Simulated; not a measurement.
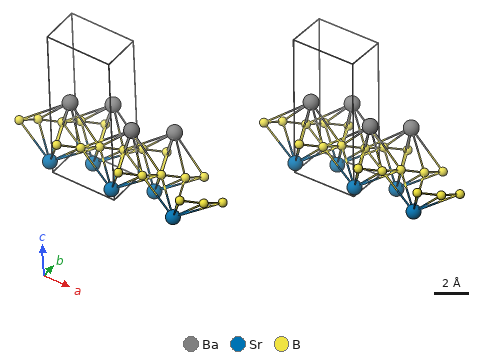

Two geometries of a crystal of BaSrB2 (a generated structure, set up in P1) (coarse preliminary run), drawn at one scale. One is the start of a relaxation, the other its converged end. The picture is a ball-and-stick view of the cell of the calculation, repeated 2 × 1 × 1 with one cell outlined, seen slightly off an axis.

All numbers below come from an electronic-structure code, DFT PBE, scalar-relativistic, plane waves, PAW. (plane-wave cutoff 420 eV; k-point mesh 4 × 4 × 2; occupations gaussian; smearing width 0.1 eV; no spin polarisation; cell and atoms relaxed; force threshold 0.04 eV/Å; at most 70 steps)

Which geometry has the lower energy?

The left one is the relaxed one. The atom that moves furthest relative to the cell is a Ba atom (0.26 Å along [3 1 0]). By element the largest moves are Ba 0.26 Å, Sr 0.21 Å, B 0.03 Å. Cell: a 4.238 → 4.458 Å (+5.2 %), b 6.346 → 6.341 Å (−0.1 %), c 8.103 → 8.235 Å (+1.6 %), α 92.1° → 89.3°, β 103.4° → 107.7°, γ 106.8° → 107.8°. Volume +4.3 %. Some distances before and after: B–Ba 3.335 → 3.148 Å, B–Ba 3.122 → 3.305 Å, B–Sr 3.064 → 3.189 Å, B–Sr 3.153 → 3.036 Å. Among the angles between lasting bonds that change: B–Ba–B 68.8° → 74.8°, B–Ba–B 87.1° → 92.9°, B–Sr–B 72.7° → 78.0°. The space group stays P1 (No. 1). After 5 accepted moves (6 points after the start) the energy has fallen by 14.2 meV per atom. Largest force component: 0.12 eV/Å at the start, 0.021 eV/Å at the end. Pressure: 1.07 GPa at the start and 0.04 GPa at the end. At 1 point the geometry stayed and the basis and grid were re-selected for the new cell (energy shift of 0.6 meV per atom at most each time).

Limits of the set-up: the k-point mesh is coarse for a cell with partly filled bands.

Time and hardware: the PBE cell relaxation behind this (8 atoms in its input) took 64 s on one thread of Intel Xeon Platinum 8375C (Ice Lake), with a peak memory of 0.49 GiB. The command was `dft run input.yaml --threads 1 --pin off --max-ram 2560MiB --backend cpu --events-out ev --progress --plain --runs-dir out`. The host was shared with other jobs. The program was a development build.
